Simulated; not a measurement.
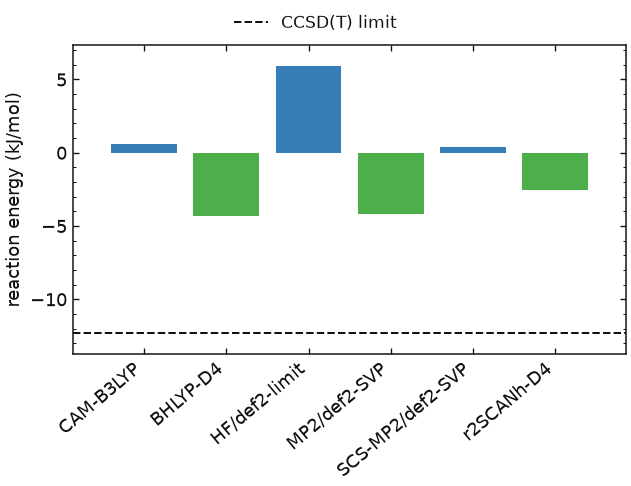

Electronic reaction energy of CHF₃S (FC(F)(F)S) + NH₃ (N) → CH₃F₂NS (NC(F)(F)S) + HF (F) (SMILES in brackets) at several levels (functionals in def2-TZVPP unless a basis is named), isolated molecules at PBE0-D4 triple-zeta geometries, minima by their frequencies, no zero-point or thermal terms. The line is frozen-core CCSD(T) at the basis limit (MP2 extrapolated from triple and quadruple zeta, plus CCSD(T) less MP2 in a smaller set). No dispersion term is added to CAM-B3LYP. The distance of MP2/def2-SVP and SCS-MP2/def2-SVP to the limit includes basis error. The limit lies 4.5 kJ/mol from CCSD(T)/def2-TZVPP, so the line itself is uncertain by a part of that.

Question: What do zero-point energy and temperature add?

Answer: Zero-point change −1.0 kJ/mol; at 298.15 K and 1 bar the CCSD(T) limit plus thermal terms gives an enthalpy of reaction of −12.8 and a free energy of −10.4 kJ/mol (harmonic PBE0-D4 modes, ideal gas).

Question: Which level comes closest to the line (CCSD(T) limit), and which misses most?

Answer: Closest BHLYP-D4 (−4.3 kJ/mol), against −12.3 kJ/mol; farthest HF/def2-limit (5.9 kJ/mol).
